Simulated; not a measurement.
## Simulated STM of Cu(100)-(3x1)-In surface alloy

Aim: Tersoff-Hamann images and vacuum spectra of Cu(100)-(3x1)-In surface alloy.

Method: plane-wave DFT, PBE-D3(BJ), built-in PAW, in the first sound run; inputs show where later runs differ.

## Step 1: The structure

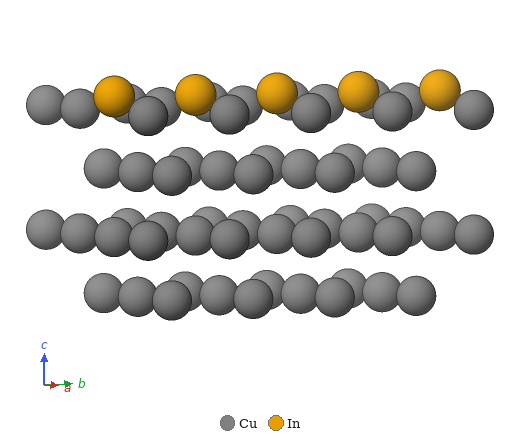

Start, viewed from the side, with the c axis up; copper grey, indium orange. 1×4×1 cells are drawn. Some periodic images of atoms are drawn too.

The cell holds 12 atoms: 11 Cu and 1 In. Its edges and angles: a = 7.658 Å, b = 2.553 Å, c = 22.875 Å, α = 90.0°, β = 90.0°, γ = 90.0°. Vacuum lies along c.

Structure file:

```cif
data_structure
_symmetry_space_group_name_H-M 'P 1'
_symmetry_Int_Tables_number 1
_cell_length_a 7.6580
_cell_length_b 2.5527
_cell_length_c 22.8750
_cell_angle_alpha 90.000
_cell_angle_beta 90.000
_cell_angle_gamma 90.000
_cell_volume 447.16
loop_
_atom_site_label
_atom_site_type_symbol
_atom_site_fract_x
_atom_site_fract_y
_atom_site_fract_z
_atom_site_occupancy
Cu1 Cu 0.16667 0.50000 0.37158 1
Cu2 Cu 0.50000 0.50000 0.37158 1
Cu3 Cu 0.83333 0.50000 0.37158 1
Cu4 Cu 0.00000 0.00000 0.45049 1
Cu5 Cu 0.33333 0.00000 0.45049 1
Cu6 Cu 0.66667 0.00000 0.45049 1
Cu7 Cu 0.16667 0.50000 0.52940 1
Cu8 Cu 0.50000 0.50000 0.52940 1
Cu9 Cu 0.83333 0.50000 0.52940 1
Cu10 Cu 0.00000 0.00000 0.60831 1
Cu11 Cu 0.33333 0.00000 0.60831 1
In12 In 0.66667 0.00000 0.62842 1
```

## Step 2: Relaxing the slab

The structure is relaxed first, because levels and dipoles at a surface follow the positions of the outer atoms.

input.yaml reads:

```yaml
crystal:
  lattice:
    - [7.6579664403, 0.0, 0.0]
    - [0.0, 2.5526554801, 0.0]
    - [0.0, 0.0, 22.875]
  atoms:
    - { symbol: Cu, position: [0.16666667, 0.5, 0.3715846995] }
    - { symbol: Cu, position: [0.5, 0.5, 0.3715846995] }
    - { symbol: Cu, position: [0.83333333, 0.5, 0.3715846995] }
    - { symbol: Cu, position: [0.0, 0.0, 0.4504918033] }
    - { symbol: Cu, position: [0.33333333, 0.0, 0.4504918033] }
    - { symbol: Cu, position: [0.66666667, 0.0, 0.4504918033] }
    - { symbol: Cu, position: [0.16666667, 0.5, 0.5293989071] }
    - { symbol: Cu, position: [0.5, 0.5, 0.5293989071] }
    - { symbol: Cu, position: [0.83333333, 0.5, 0.5293989071] }
    - { symbol: Cu, position: [0.0, 0.0, 0.6083060109] }
    - { symbol: Cu, position: [0.33333333, 0.0, 0.6083060109] }
    - { symbol: In, position: [0.66666667, 0.0, 0.6284153005] }
kpoints:
  mp_grid: { grid: [4, 11, 1] }
hamiltonian:
  xc: pbe
  dispersion: d3bj
scf:
  occupations: { method: fermi_dirac, width: 0.1 }
  convergence: { dr2_threshold: 1.0e-08 }
efield:
  axis: 3
  dipole_correction: true
  ramp_position: 0.97
  ramp_width: 0.06
relax:
  f_tol: 0.015
  max_steps: 90
  constraints: [{ sites: [0, 1, 2, 3, 4, 5] }]
output:
  write_potential: true
  write_density: true
  volumetric_format: npy
```

On the command line:

```console
dft run input.yaml --threads 4 --pin off --max-ram 6144MiB --backend cpu --events-out ev --progress --plain --runs-dir out
```

Numbers of over 12 decimals in the logs are rounded to 6 here.

The log of the run:

```text
Engine: dft, aarch64-unknown-linux-gnu
Pseudopotentials: kind: paw
Pseudopotential: Cu, paw, valence charge 19, recommended cutoff 420 eV (normal), Cu.paw
Pseudopotential: In, paw, valence charge 13, recommended cutoff 420 eV (normal), In.paw
Functional definition: PBE
  parameter kappa = 0.804
  parameter beta = 0.066725
  exchange = pbe_x(kappa = kappa, mu = beta*pi^2/3)
  correlation = pbe_c(beta = beta)
Crystal: 12 atoms, lattice volume = 447.164 Å³
Basis set: ecut = 420 eV, 8781 PW (Γ), exchange–correlation on 108×36×320 points (8 copies of the dense FFT grid, shifted against one another)
Bands: 134, of which v1, the nominal top of the filled ones, is band 111 counted from 1 (110 counted from 0)
Symmetry: 4 space group operations
Space group: Pmm2 (ITA 25), of the structure as read, at distance tolerance 7.6e-5 Å
k-points: 18 of 44
Non-local potential: Cu, projectors of the file, l = 0: 3, l = 1: 2, l = 2: 3, l = 3: 1
Non-local potential: In, projectors of the file, l = 0: 2, l = 1: 2, l = 2: 2, l = 3: 2
PAW form: soft (Blöchl's): semilocal exchange-correlation on the pseudo side does not see the compensation charge
PAW one-centre angular grid: Cu, 590 points (default); XC on 64 Gauss nodes
PAW one-centre angular grid: In, 590 points (default); XC on 64 Gauss nodes
Initial density: superposition of atomic densities (neutral atoms: chi_scale 0, normalization atom), corrected by the library's trained network
Initial wavefunctions: pseudopotential atomic-orbital guess
Functional: x = pbe(κ = 0.804, μ = 0.219515), c = pbe(β = 0.066725)
SCF iter   1: F=—  HF=-78476.147349 eV  |F-HF|=—  |Δ(HF+E_count)|=         —  Δρ=1.70e-3  dr2=6.37e-2  ethr=1.77e-3  p=0.025 e·Å  D=1.02e-2 V/Å  ΔV_dip=-0.23 eV  dr2_dipole=1.79e-2  V_vac-E_F(+/−)=4.23/4.46 eV  ⟨swp⟩=7.7  Hψ=10443  notcnv=0  defer=98
efield: sawtooth ramp at fractional position 0.9700 (set: `efield.ramp_position`, or a place that a band, a saddle search or an elastic batch's reference lends), width 0.0600; the density the first Hamiltonian is built on has a dipole p = 0.025 e·Å; the dipole correction subtracts the counter field D = 1.02e-2 V/Å, which shifts the + side's vacuum level by -0.23 eV against the − side's; the planar-averaged density in the ramp window peaks in size at 4.6e-5 e/Å³
preconditioner: auto → LDOS  [metal: Δε(μ)=0.028 eV  Ē_g=8.793 eV  σ=0.100 eV  W_gap=0.07  n_scr=76 (ndim 8)  ℏωp=20.3 eV  f_vac=0.616  D(μ)=4.44/eV (n_scr^D=22)  β→1.0]
SCF iter   2: F=—  HF=-78476.166448 eV  |F-HF|=—  |Δ(HF+E_count)|=   1.91e-2  Δρ=3.08e-3  dr2=2.77e-2  ethr=2.87e-5  p=0.023 e·Å  D=9.28e-3 V/Å  ΔV_dip=-0.21 eV  dr2_dipole=1.35e-5  V_vac-E_F(+/−)=4.31/4.52 eV  ⟨swp⟩=2.4  Hψ=4888  notcnv=0  defer=174
SCF iter   3: F=—  HF=-78476.160753 eV  |F-HF|=—  |Δ(HF+E_count)|=   5.70e-3  Δρ=5.50e-4  dr2=1.21e-3  ethr=1.25e-5  p=0.023 e·Å  D=9.16e-3 V/Å  ΔV_dip=-0.21 eV  dr2_dipole=2.47e-5  V_vac-E_F(+/−)=4.31/4.52 eV  ⟨swp⟩=2.1  Hψ=3284  notcnv=0  defer=174
SCF iter   4: F=—  HF=-78476.160789 eV  |F-HF|=—  |Δ(HF+E_count)|=   3.63e-5  Δρ=4.38e-4  dr2=6.86e-4  ethr=5.46e-7  p=0.021 e·Å  D=8.66e-3 V/Å  ΔV_dip=-0.20 eV  dr2_dipole=1.17e-5  V_vac-E_F(+/−)=4.31/4.50 eV  ⟨swp⟩=2.8  Hψ=4576  notcnv=0  defer=174
SCF iter   5: F=—  HF=-78476.160789 eV  |F-HF|=—  |Δ(HF+E_count)|=   1.78e-7  Δρ=2.68e-4  dr2=2.41e-4  ethr=3.09e-7  p=0.021 e·Å  D=8.55e-3 V/Å  ΔV_dip=-0.20 eV  dr2_dipole=2.68e-6  V_vac-E_F(+/−)=4.31/4.51 eV  ⟨swp⟩=2.1  Hψ=3117  notcnv=0  defer=174
SCF iter   6: F=—  HF=-78476.160790 eV  |F-HF|=—  |Δ(HF+E_count)|=   1.45e-6  Δρ=9.61e-5  dr2=3.19e-5  ethr=1.09e-7  p=0.021 e·Å  D=8.44e-3 V/Å  ΔV_dip=-0.19 eV  dr2_dipole=2.38e-7  V_vac-E_F(+/−)=4.32/4.51 eV  ⟨swp⟩=2.0  Hψ=3253  notcnv=0  defer=174
SCF iter   7: F=—  HF=-78476.160794 eV  |F-HF|=—  |Δ(HF+E_count)|=   3.18e-6  Δρ=2.78e-5  dr2=4.37e-6  ethr=1.44e-8  p=0.021 e·Å  D=8.39e-3 V/Å  ΔV_dip=-0.19 eV  dr2_dipole=8.61e-8  V_vac-E_F(+/−)=4.32/4.51 eV  ⟨swp⟩=2.0  Hψ=3331  notcnv=0  defer=174
SCF iter   8: F=—  HF=-78476.161031 eV  |F-HF|=—  |Δ(HF+E_count)|=   2.37e-4  Δρ=2.00e-5  dr2=1.43e-6  ethr=1.97e-9  p=0.021 e·Å  D=8.34e-3 V/Å  ΔV_dip=-0.19 eV  dr2_dipole=3.34e-8  V_vac-E_F(+/−)=4.32/4.51 eV  ⟨swp⟩=2.0  Hψ=3453  notcnv=0  defer=174
SCF iter   9: F=—  HF=-78476.161032 eV  |F-HF|=—  |Δ(HF+E_count)|=   7.78e-7  Δρ=4.06e-6  dr2=9.09e-8  ethr=6.42e-10  p=0.021 e·Å  D=8.32e-3 V/Å  ΔV_dip=-0.19 eV  dr2_dipole=1.36e-9  V_vac-E_F(+/−)=4.32/4.51 eV  ⟨swp⟩=2.0  Hψ=3283  notcnv=0  defer=174
SCF iter  10: F=—  HF=-78476.161032 eV  |F-HF|=—  |Δ(HF+E_count)|=   3.23e-7  Δρ=3.06e-6  dr2=3.68e-8  ethr=4.10e-11  p=0.021 e·Å  D=8.31e-3 V/Å  ΔV_dip=-0.19 eV  dr2_dipole=8.41e-11  V_vac-E_F(+/−)=4.32/4.51 eV  ⟨swp⟩=2.0  Hψ=3467  notcnv=0  defer=174
SCF iter  11: F=—  HF=-78476.161032 eV  |F-HF|=—  |Δ(HF+E_count)|=   2.85e-8  Δρ=1.81e-6  dr2=1.45e-8  ethr=1.66e-11  p=0.021 e·Å  D=8.31e-3 V/Å  ΔV_dip=-0.19 eV  dr2_dipole=5.46e-10  V_vac-E_F(+/−)=4.32/4.51 eV  ⟨swp⟩=2.0  Hψ=3266  notcnv=0  defer=174
SCF iter  12: F=-78476.161032 eV  HF=-78476.161032 eV  |F-HF|=1.82e-8  |Δ(HF+E_count)|=   2.59e-8  Δρ=6.91e-7  dr2=2.47e-9  ethr=4.50e-12  p=0.021 e·Å  D=8.30e-3 V/Å  ΔV_dip=-0.19 eV  dr2_dipole=2.55e-10  V_vac-E_F(+/−)=4.32/4.51 eV  ⟨swp⟩=9.0  Hψ=15003  notcnv=0
SCF 1 converged in 12 iterations: F = -78476.161032 eV  dr2 = 2.47e-9
  greatest PAW one-centre occupation: 1.000 electrons in one spin orbital (limit 2), on the Cu atom at site 0 (counted from 0), in its partial waves of l = 0
relax step   1: F+E_penalty+E_count = -78476.16103213 eV  Δ(F+E_penalty+E_count) = +0.000e0 eV  max|allowed force component| = 5.668e-1 eV/Å  Δτ_max = 0.0000 Å  (12 SCF iters, accepted)
Initial density: handed on by an earlier stage of this run
Initial wavefunctions: those handed on with the density
iter 1 solved again at ethr=7.65e-6 eV; its pass at ethr=3.10e-3 eV (dr2=1.70e-2 eV) is discarded
SCF iter   1: F=—  HF=-78476.214000 eV  |F-HF|=—  |Δ(HF+E_count)|=         —  Δρ=2.53e-3  dr2=1.59e-2  ethr=7.65e-6  p=0.021 e·Å  D=8.30e-3 V/Å  ΔV_dip=-0.19 eV  dr2_dipole=1.26e-4  V_vac-E_F(+/−)=4.32/4.51 eV  ⟨swp⟩=3.0  Hψ=8519  notcnv=0  defer=195
[...]
SCF 3 converged in 11 iterations: F = -78476.228547 eV  dr2 = 9.43e-9
relax step   3: F+E_penalty+E_count = -78476.22854671 eV  Δ(F+E_penalty+E_count) = -2.049e-2 eV  max|allowed force component| = 4.812e-2 eV/Å  Δτ_max = 0.0813 Å  (11 SCF iters, accepted)
SCF iter   1: F=—  HF=-78476.229055 eV  |F-HF|=—  |Δ(HF+E_count)|=         —  Δρ=4.85e-4  dr2=5.29e-4  ethr=6.75e-6  p=0.023 e·Å  D=9.44e-3 V/Å  ΔV_dip=-0.22 eV  dr2_dipole=6.08e-7  V_vac-E_F(+/−)=4.30/4.51 eV  ⟨swp⟩=3.3  Hψ=4992  notcnv=0  defer=195
efield: sawtooth ramp at fractional position 0.9700 (set: `efield.ramp_position`, or a place that a band, a saddle search or an elastic batch's reference lends), width 0.0600; the density the first Hamiltonian is built on has a dipole p = 0.023 e·Å; the dipole correction subtracts the counter field D = 9.44e-3 V/Å, which shifts the + side's vacuum level by -0.22 eV against the − side's; the planar-averaged density in the ramp window peaks in size at 2.2e-5 e/Å³
preconditioner: auto → LDOS  [metal: Δε(μ)=0.034 eV  Ē_g=8.862 eV  σ=0.100 eV  W_gap=0.08  n_scr=76 (ndim 8)  ℏωp=20.3 eV  f_vac=0.618  D(μ)=4.18/eV (n_scr^D=22)  β→1.0]
SCF iter   2: F=—  HF=-78476.228964 eV  |F-HF|=—  |Δ(HF+E_count)|=   9.12e-5  Δρ=4.23e-4  dr2=6.19e-4  ethr=2.38e-7  p=0.024 e·Å  D=9.59e-3 V/Å  ΔV_dip=-0.22 eV  dr2_dipole=2.62e-5  V_vac-E_F(+/−)=4.29/4.51 eV  ⟨swp⟩=2.4  Hψ=4928  notcnv=0  defer=195
SCF iter   3: F=—  HF=-78476.228994 eV  |F-HF|=—  |Δ(HF+E_count)|=   3.01e-5  Δρ=5.04e-4  dr2=6.88e-4  ethr=2.38e-7  p=0.023 e·Å  D=9.46e-3 V/Å  ΔV_dip=-0.22 eV  dr2_dipole=1.53e-5  V_vac-E_F(+/−)=4.30/4.51 eV  ⟨swp⟩=2.2  Hψ=4189  notcnv=0  defer=195
SCF iter   4: F=—  HF=-78476.228865 eV  |F-HF|=—  |Δ(HF+E_count)|=   1.29e-4  Δρ=1.67e-4  dr2=7.83e-5  ethr=2.38e-7  p=0.023 e·Å  D=9.49e-3 V/Å  ΔV_dip=-0.22 eV  dr2_dipole=1.33e-6  V_vac-E_F(+/−)=4.29/4.51 eV  ⟨swp⟩=2.0  Hψ=3211  notcnv=0  defer=195
SCF iter   5: F=—  HF=-78476.228826 eV  |F-HF|=—  |Δ(HF+E_count)|=   3.92e-5  Δρ=7.16e-5  dr2=1.31e-5  ethr=3.53e-8  p=0.023 e·Å  D=9.49e-3 V/Å  ΔV_dip=-0.22 eV  dr2_dipole=5.40e-8  V_vac-E_F(+/−)=4.29/4.51 eV  ⟨swp⟩=2.0  Hψ=3432  notcnv=0  defer=195
SCF iter   6: F=—  HF=-78476.229041 eV  |F-HF|=—  |Δ(HF+E_count)|=   2.15e-4  Δρ=1.35e-5  dr2=5.67e-7  ethr=5.91e-9  p=0.023 e·Å  D=9.50e-3 V/Å  ΔV_dip=-0.22 eV  dr2_dipole=2.27e-8  V_vac-E_F(+/−)=4.29/4.51 eV  ⟨swp⟩=2.0  Hψ=3651  notcnv=0  defer=195
SCF iter   7: F=—  HF=-78476.229041 eV  |F-HF|=—  |Δ(HF+E_count)|=   1.25e-7  Δρ=3.54e-6  dr2=4.65e-8  ethr=2.55e-10  p=0.023 e·Å  D=9.50e-3 V/Å  ΔV_dip=-0.22 eV  dr2_dipole=2.93e-10  V_vac-E_F(+/−)=4.29/4.51 eV  ⟨swp⟩=2.5  Hψ=3973  notcnv=0  defer=195
SCF iter   8: F=—  HF=-78476.229042 eV  |F-HF|=—  |Δ(HF+E_count)|=   1.08e-7  Δρ=2.35e-6  dr2=2.24e-8  ethr=4.50e-12  p=0.023 e·Å  D=9.50e-3 V/Å  ΔV_dip=-0.22 eV  dr2_dipole=4.89e-10  V_vac-E_F(+/−)=4.29/4.51 eV  ⟨swp⟩=9.8  Hψ=16558  notcnv=0
SCF iter   9: F=-78476.229042 eV  HF=-78476.229042 eV  |F-HF|=1.75e-9  |Δ(HF+E_count)|=   4.89e-8  Δρ=1.60e-6  dr2=9.74e-9  ethr=4.50e-12  p=0.023 e·Å  D=9.51e-3 V/Å  ΔV_dip=-0.22 eV  dr2_dipole=4.54e-10  V_vac-E_F(+/−)=4.29/4.51 eV  ⟨swp⟩=7.2  Hψ=15308  notcnv=0
SCF 4 converged in 9 iterations: F = -78476.229042 eV  dr2 = 9.74e-9
relax step   4: F+E_penalty+E_count = -78476.22904158 eV  Δ(F+E_penalty+E_count) = -4.949e-4 eV  max|allowed force component| = 4.544e-3 eV/Å  Δτ_max = 0.0144 Å  (9 SCF iters, accepted)
NSCF: frozen V_eff on 18 k-points
the band table was solved once a step of the walk had ended and its energy, with any forces and stress, was formed, with the checks that follow a solve (12400 applications of the Hamiltonian). They found nothing against the state; the energy, forces and stress were not computed again (output.eigenvalues in the input reference)
WARN: The output density's exchange-correlation potential varies sharply where the density is thin. Do not read a vacuum level from v_tot or v_xc, or from such a field of the output density. On a cell that repeats whose density bears no net charge and no dipole along the vacuum's axis use v_es (v_loc + v_h of the components); under efield.dipole_correction with no amplitude use v_es + v_field, which holds any externa [...]
SCF converged after 9 iterations
Free energy (F): -78476.229042 eV
Harris-Foulkes:  -78476.229042 eV  (|F-HF|=1.75e-9)
Internal energy: -78476.092959 eV  (E = F + TS)
E sigma→0 (E₀):  -78476.161000 eV
Entropy (-TS):   -0.136083 eV (-11.340 meV/atom)
Fermi energy:    2.626446 eV
Dipole field:    D = 0.009524 V/Å  (p = 0.023536 e·Å, saw-weighted, corrected)
Work function:   Φ+ = 4.2936 eV   Φ− = 4.5114 eV
Levels:          The Fermi level and band energies are counted from a zero that moves with the ramp; work functions are not
--- Per-component energies (eV) ---
  E_band       = -7006.420668
  E_kinetic    = 3542.575764
  E_local      = -463436.453031  (includes V_loc(G=0)·N_el)
  E_nonlocal   = 4672.278441
  E_hartree    = 227440.299313
  E_xc         = -1195.382001
  E_vxc        = -1363.455924  (∫ρ·V_xc dr)
  E_paw        = -22461.950582  (= ΣΔE_a)
  E_vpaw       = -5302.617083  (= ΣTr[D̂ρ^β])
  E_aug_tail   = 0.003055  (compensation charges beyond the density's cutoff)
  E_efield     = 0.000112  (sawtooth field / dipole correction)
  E_vefield    = 0.631383  (∫n·V_field dr)
  E_ewald      = 172967.447341
  E_disp       = -4.911370  (pairwise vdW)
  E_smearing   = -0.136083  (= −TS)
  E_closure    = 0.000000  (closes the sum)
  Σ components = -78476.229042   (vs F -78476.229042, Δ=0.00e0)
--- Forces (eV/Å), atoms counted from 1 ---
  atom   1  Cu     0.00000000     0.00000000     0.27112950
  atom   2  Cu     0.02864834     0.00000000     0.25870173
  atom   3  Cu    -0.02864834     0.00000000     0.25870173
  atom   4  Cu    -0.07031967     0.00000000    -0.28676435
  atom   5  Cu     0.07031967     0.00000000    -0.28676435
  atom   6  Cu    -0.00000000     0.00000000    -0.21213289
  atom   7  Cu     0.00000000     0.00000000     0.00454442
  atom   8  Cu    -0.00151168     0.00000000    -0.00406284
  atom   9  Cu     0.00151168     0.00000000    -0.00406284
  atom  10  Cu    -0.00093026     0.00000000    -0.00057682
  atom  11  Cu     0.00093026     0.00000000    -0.00057682
  atom  12  In     0.00000000     0.00000000     0.00181010
  max |Σ_I F_I| component: 5.34e-5 eV/Å
--- Band table (eV; the first three rows and the last of 18) ---
  k-point 0: bands = [... 107 lower, 1.0953, 1.1070, 1.1261, 1.1472, 1.1796, 1.8116, 2.0014, 3.0162, ... 19 higher]
  k-point 1: bands = [... 107 lower, 1.0997, 1.1240, 1.1333, 1.1661, 1.4210, 2.1074, 2.3270, 3.3679, ... 19 higher]
  k-point 2: bands = [... 107 lower, 1.0865, 1.1564, 1.3768, 1.4086, 2.0474, 2.7611, 3.0365, 4.1850, ... 19 higher]
  k-point 17: bands = [... 107 lower, 2.6459, 2.8207, 3.6032, 3.7324, 3.9339, 4.2482, 4.5887, 4.7430, ... 19 higher]
--- Relaxed structure (4 steps of the walk, 4 accepted, 0 SCFs on fresh bases) ---
  F+E_penalty+E_count = -78476.22904158 eV   max|allowed force component| = 4.544e-3 eV/Å
  atoms:
    - { symbol: Cu, position: [0.166667, 0.5, 0.371585] }
    - { symbol: Cu, position: [0.500000, 0.5, 0.371585] }
    - { symbol: Cu, position: [0.833333, 0.5, 0.371585] }
    - { symbol: Cu, position: [1.6666666704153363e-9, 0.0, 0.450492] }
    - { symbol: Cu, position: [0.333333, 0.0, 0.450492] }
    - { symbol: Cu, position: [0.666667, 0.0, 0.450492] }
    - { symbol: Cu, position: [0.166667, 0.5, 0.526929] }
    - { symbol: Cu, position: [0.502934, 0.5, 0.528676] }
    - { symbol: Cu, position: [0.830400, 0.5, 0.528676] }
    - { symbol: Cu, position: [0.00705505, 0.0, 0.603643] }
    - { symbol: Cu, position: [0.326278, 0.0, 0.603643] }
    - { symbol: In, position: [0.666667, 0.0, 0.631144] }
```

Elapsed: 3.1 min, on 4 threads of Arm Neoverse V1, shared host; peak memory 1.8 GiB; 12 min of CPU time.

The steps of the relaxation:

```tsv
step	energy less that of the first step (eV)	largest force component (eV/Å)
1	0.0000	0.5668
2	-0.0470	0.2782
3	-0.0675	0.0481
4	-0.0680	0.0045
```

Forces are held to the 4 operations that the run works with; a distortion that breaks them can't arise in this run.

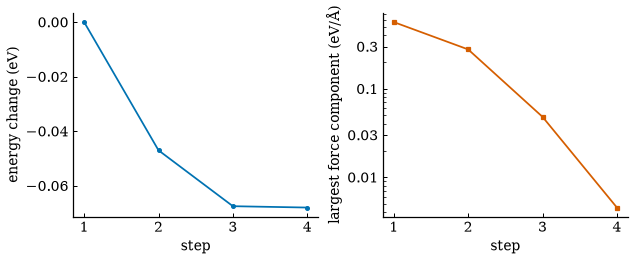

Energy and largest force along the relaxation.

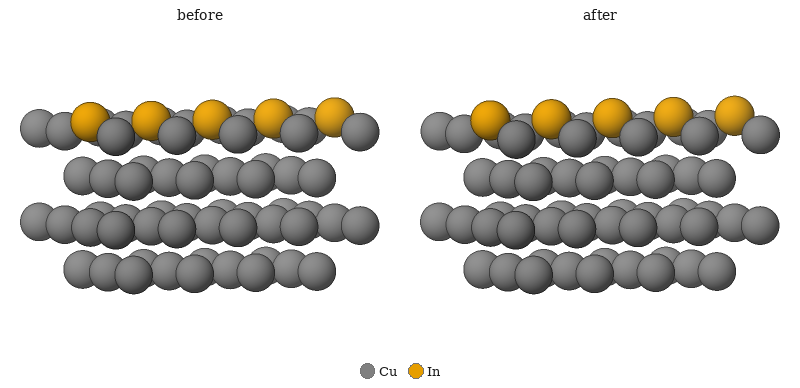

Before and after, at one scale.

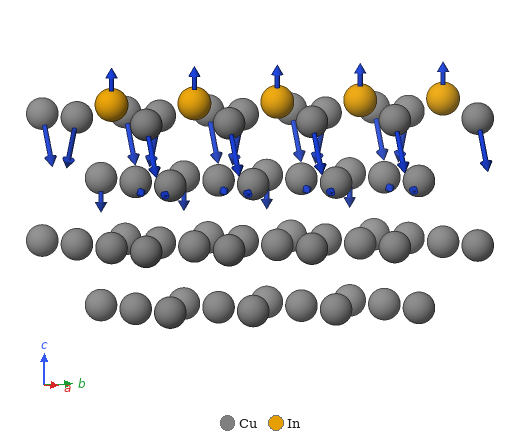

Displacements in the relaxation, exaggerated; the longest in the cell stands for 0.12 Å. 1×4×1 cells are drawn. Some periodic images of atoms are drawn too.

The atoms that moved most (Å):

```tsv
atom	dx	dy	dz	length
Cu10	0.054	0.000	-0.107	0.120
Cu11	-0.054	0.000	-0.107	0.120
In12	0.000	0.000	0.062	0.062
Cu7	0.000	0.000	-0.057	0.057
Cu8	0.022	0.000	-0.017	0.028
Cu9	-0.022	0.000	-0.017	0.028
```

Numbers from this step:

| Item | Value |
| --- | --- |
| energy at zero smearing | -78476.1610 eV |
| work function, upper face | 4.294 eV |
| work function, lower face | 4.511 eV |
| dipole along the normal | 0.02354 e·Å |
| step between the vacuum levels | -0.2179 eV |

The relaxation took 4 steps and lowered the energy by 0.068 eV; the largest force on the free atoms ends at 0.0045 eV/Å.

The work function of the upper face is 4.29 eV.

[end of part 1 of 3]

[Logs are printed without paths, hosts, clocks, repeated set-up lines and the standing remarks that a program may print on its own settings, such as how far it seeks lower states.]

[Hosts, paths, dates, database ids (printed as entryN), source tags and the programs' standing remarks are cut or masked in the printed files.]
